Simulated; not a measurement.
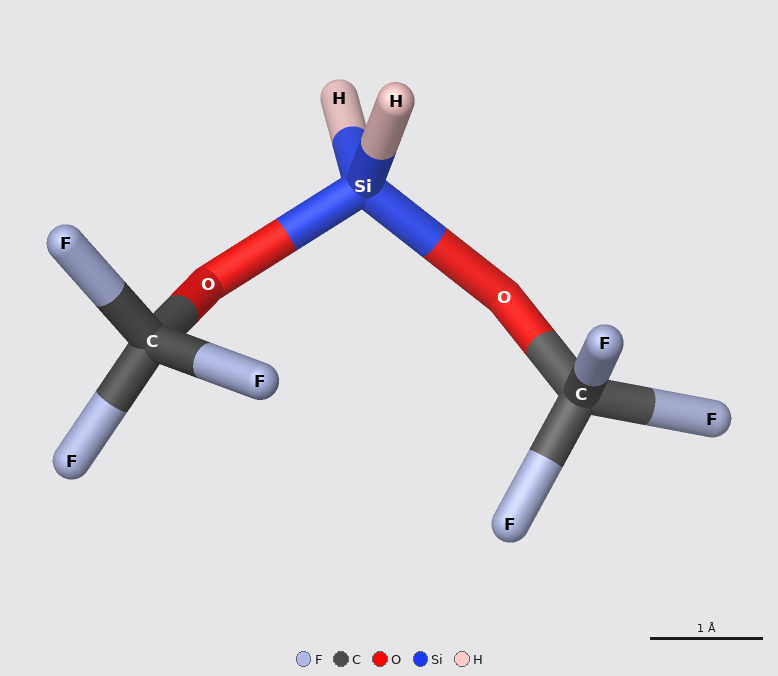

Starting geometry of the run.

Input file:

```yaml
crystal:
  periodic: [false, false, false]
  atoms:
    - {symbol: F, position_ang: [0.678409, 0.539724, -2.181722]}
    - {symbol: C, position_ang: [-0.374367, 1.182991, -1.664163]}
    - {symbol: F, position_ang: [-1.426256, 0.371127, -1.758832]}
    - {symbol: F, position_ang: [-0.610009, 2.251660, -2.411177]}
    - {symbol: O, position_ang: [-0.159944, 1.559772, -0.399597]}
    - {symbol: Si, position_ang: [0.614309, 0.800482, 0.849390]}
    - {symbol: O, position_ang: [-0.293398, -0.465561, 1.417709]}
    - {symbol: C, position_ang: [-0.252141, -1.750113, 1.051814]}
    - {symbol: F, position_ang: [0.649141, -2.427547, 1.764269]}
    - {symbol: F, position_ang: [-1.434390, -2.313363, 1.241475]}
    - {symbol: F, position_ang: [0.075515, -1.890740, -0.240452]}
    - {symbol: H, position_ang: [1.935405, 0.312231, 0.418996]}
    - {symbol: H, position_ang: [0.618127, 1.794635, 1.927289]}
basis:
  gaussian: {orbitals: def2-SVP}
hamiltonian: {xc: {name: BLYP}, dispersion: d3bjatm}
md: {timestep: 1 fs, n_steps: 20, ensemble: nvt_langevin, temperature: 700, initial_velocities: maxwell_boltzmann, friction: 0.01, seed: 268}
```

Command:

```sh
dft run in.yaml --threads 4 --pin off --events-out ev --progress --plain --max-ram 63488MiB --backend cpu
```

Output (its end):

```
mean field -30359.21271099 eV, -1115.6804889153 hartree, gradient 1.6e-5 eV, S^2 0.000000; 1 other end points of the search recorded, 0 dependent functions left out
the calculation of the forces begins
reference -30359.21301087 eV, -1115.6804999358 hartree; 49, 49 occupied and 119, 119 virtual orbitals, 1802 factors
md step    20: t =    20.00 fs  T =   612.4 K  F+E_penalty+E_count = -30359.78301727 eV  E_kin = 1.029015 eV  (32 SCF iters, 3 dispersion substeps)
Total energy: -30359.78331715 eV, -1115.7014583052 hartree
Atom 0 at     0.805901     0.475861    -2.071504 Å, force    -1.923785     1.357631     0.367352 eV/Å
Atom 1 at    -0.331462     1.219725    -1.635054 Å, force    -0.758880    -0.182227     0.130902 eV/Å
Atom 2 at    -1.472834     0.412860    -1.746650 Å, force     1.700356     0.734896    -0.138876 eV/Å
Atom 3 at    -0.560854     2.332378    -2.439994 Å, force     0.802623    -1.657403     0.829187 eV/Å
Atom 4 at    -0.198329     1.630913    -0.329884 Å, force     0.671469    -0.140931    -0.493148 eV/Å
Atom 5 at     0.693787     0.889271     0.947577 Å, force    -0.982905    -2.366896    -0.376931 eV/Å
Atom 6 at    -0.286274    -0.520169     1.408823 Å, force     1.579521    -0.640476    -0.302768 eV/Å
Atom 7 at    -0.258795    -1.874678     0.981850 Å, force     0.230369     2.310858    -0.254235 eV/Å
Atom 8 at     0.491723    -2.723288     1.760019 Å, force     0.047420     1.023607    -0.882489 eV/Å
Atom 9 at    -1.498773    -2.279483     1.065242 Å, force    -1.281113    -0.906550    -0.119027 eV/Å
Atom 10 at     0.130477    -1.928004    -0.363623 Å, force     0.215730    -0.333180     1.357836 eV/Å
Atom 11 at     2.024230     0.355704     0.464905 Å, force    -0.279363     0.457756     0.169579 eV/Å
Atom 12 at     0.647912     1.685814     2.193254 Å, force    -0.021442     0.342913    -0.287382 eV/Å
Dipole moment:     0.417803     0.317590     0.334013 e Å
```

Self-consistency was reached.

Run time: the run behind this (13 atoms in its input) took 39 s (wall time) on 4 threads of AMD EPYC 7R13. The host was shared with other jobs. The program was a development build.
